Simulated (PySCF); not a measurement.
**NMR shielding calculation of C6H11FSi**

System: C6H11FSi.
Method: GIAO PBE0/pcSseg-1 NMR shielding, non-relativistic, gas phase (PySCF 2.14.0).

The geometry comes from this level: GFN2-xTB. Figures and captions count atoms from 1; the log counts them from 0 in places.

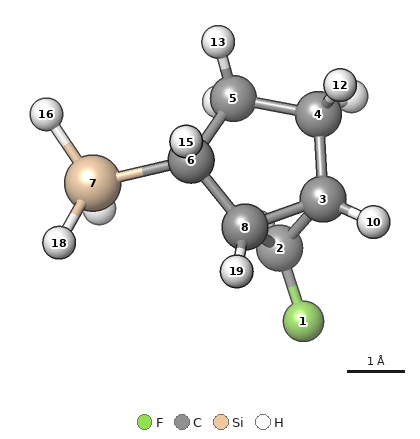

Fig. 1: The structure as given in the input (ball-and-stick view, seen at a tilt; atoms are numbered from 1 in the order of the input). Bond lengths as drawn: C–C 1.49 to 1.54 Å, C–F 1.37 Å, C–H 1.08 to 1.10 Å, C–Si 1.91 Å and H–Si 1.46 Å.

Results in brief

```json
{"quantity": "outcome", "value": "converged"}
{"quantity": "total energy", "value": "−624.004204 hartree"}
{"quantity": "HOMO", "value": "−7.63 eV"}
{"quantity": "LUMO", "value": "0.80 eV"}
{"quantity": "dipole moment", "value": "2.04 D"}
{"quantity": "isotropic shielding, F", "value": "413.8 ppm"}
{"quantity": "isotropic shielding, C", "value": "109.0 to 162.4 ppm"}
{"quantity": "isotropic shielding, Si", "value": "420.9 ppm"}
{"quantity": "isotropic shielding, H", "value": "27.6 to 31.0 ppm"}
{"quantity": "hardware", "value": "1 CPU thread, shared host"}
{"quantity": "wall time", "value": "33 s"}
{"quantity": "peak memory", "value": "1 GiB"}
```

Input file
```
{"job": {"xc": "PBE0", "basis": "pcSseg-1", "kind": "nmr", "pop": true}, "charge": 0, "multiplicity": 1}
F     -1.361616     2.692396    -0.269552
C     -0.980186     1.380273    -0.329264
C     -1.457656     0.477537     0.765234
C     -1.526678    -0.997880     0.436942
C     -0.174196    -1.313572    -0.222272
C      0.833348    -0.304823     0.355330
Si     2.293604     0.091456    -0.804998
C     -0.013543     0.901817     0.705931
H     -0.933653     1.060635    -1.361728
H     -2.141761     0.879408     1.497915
H     -2.363115    -1.241922    -0.219123
H     -1.645264    -1.562489     1.364107
H      0.137722    -2.339914    -0.033360
H     -0.256045    -1.192231    -1.303337
H      1.221955    -0.703962     1.299315
H      3.026867    -1.147915    -1.069141
H      1.775865     0.632399    -2.062178
H      3.164156     1.066677    -0.149702
H      0.390391     1.631361     1.392418
```

The first line tells a small driver script what to run in PySCF; the rest is the geometry in Å.

Run as:
```bash
OMP_NUM_THREADS=1 python <driver script> task.json out
```

What the program printed
```
coarse grid: 16048 points
cycle   1  E = -623.8964125376  dE =  1.079e+00  |g| = 5.112e-01  |ddm| = 3.910e+00
cycle   2  E = -623.8722926001  dE =  2.412e-02  |g| = 6.540e-01  |ddm| = 9.408e-01
cycle   3  E = -623.9499678372  dE = -7.768e-02  |g| = 4.291e-02  |ddm| = 5.410e-01
cycle   4  E = -623.9502384745  dE = -2.706e-04  |g| = 2.095e-02  |ddm| = 5.374e-02
cycle   5  E = -623.9503321599  dE = -9.369e-05  |g| = 6.848e-03  |ddm| = 2.727e-02
cycle   6  E = -623.9503419286  dE = -9.769e-06  |g| = 1.687e-03  |ddm| = 8.622e-03
final grid: 149872 points
cycle   7  E = -624.0041788218  dE = -5.148e-05  |g| = 1.016e-02  |ddm| = 4.249e-02
cycle   8  E = -624.0041532699  dE =  2.555e-05  |g| = 1.505e-02  |ddm| = 2.567e-02
cycle   9  E = -624.0042034468  dE = -5.018e-05  |g| = 8.947e-04  |ddm| = 1.519e-02
cycle  10  E = -624.0042035789  dE = -1.321e-07  |g| = 3.158e-04  |ddm| = 1.063e-03
cycle  11  E = -624.0042035946  dE = -1.572e-08  |g| = 6.369e-05  |ddm| = 2.941e-04
cycle  12  E = -624.0042035954  dE = -7.960e-10  |g| = 1.916e-05  |ddm| = 8.474e-05
```

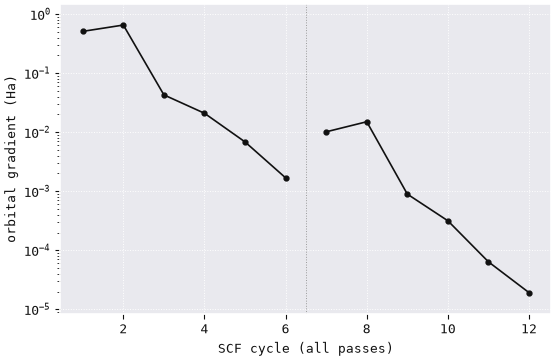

Fig. 2: Convergence of the self-consistent field: orbital gradient against the SCF cycle. The dotted line marks the change from a coarse to the final integration grid. The first 6 cycles use a coarse grid, the final grid takes over at cycle 7, and the field converges after 12 cycles in all.

```
converged SCF energy = -624.0042035954

GIAO shielding tensors (ppm)
atom      isotropic    diamagn.    paramagn.     s11        s22        s33       span
  0 F      413.776     468.944     -55.168    384.645    414.347    442.335     57.690
  1 C      108.984     248.931    -139.947     58.549     79.025    189.377    130.827
  2 C      159.101     255.754     -96.653    125.766    142.034    209.503     83.736
  3 C      154.643     245.378     -90.734    127.417    166.224    170.289     42.872
  4 C      157.229     248.031     -90.801    129.548    165.769    176.371     46.823
  5 C      162.445     248.420     -85.975    136.539    172.052    178.743     42.205
  6 Si     420.932     879.473    -458.541    386.915    408.681    467.201     80.286
  7 C      156.504     250.520     -94.016    122.016    141.293    206.204     84.188
  8 H       27.594      31.330      -3.737     21.733     28.842     32.206     10.474
  9 H       30.017      31.720      -1.704     23.581     27.320     39.150     15.569
 10 H       29.706      28.951       0.755     25.084     26.902     37.132     12.048
 11 H       29.764      29.795      -0.032     24.380     27.135     37.777     13.397
 12 H       30.026      30.383      -0.357     24.592     27.756     37.729     13.137
 13 H       30.972      31.507      -0.535     26.376     29.578     36.961     10.584
 14 H       30.165      31.506      -1.342     26.224     26.732     37.538     11.315
 15 H       27.850      28.656      -0.806     24.011     25.654     33.884      9.873
 16 H       28.011      28.998      -0.987     24.149     27.329     32.557      8.408
 17 H       27.659      28.768      -1.110     23.926     25.539     33.510      9.584
 18 H       30.033      32.103      -2.071     23.682     27.818     38.598     14.915
```

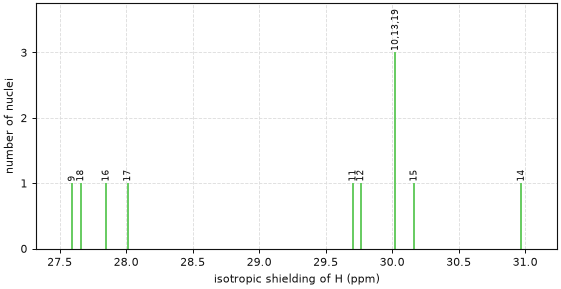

Fig. 3: Isotropic shieldings of the hydrogen nuclei in this fixed geometry, labelled by atom number; shielding grows to the right, so chemical shift grows to the left. The least shielded is H9 (27.6 ppm), the most shielded H14 (31.0 ppm).

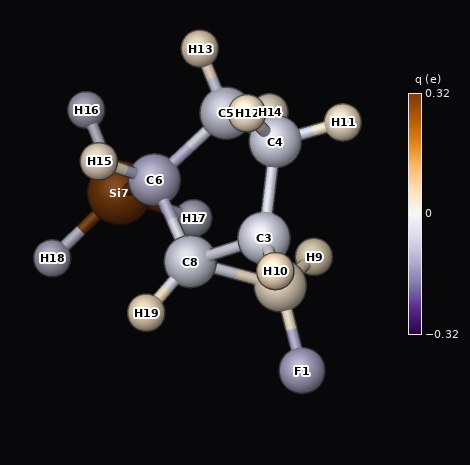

Fig. 4: Hirshfeld charges, as the colour of each atom (ball-and-stick view, seen at a tilt; atoms are numbered from 1 in the order of the input). By element: F −0.12, C −0.11 to +0.04, Si +0.31 and H −0.08 to +0.05 e.

Hardware: one thread of Intel Xeon at 2.6 GHz. The machine was shared with other jobs.
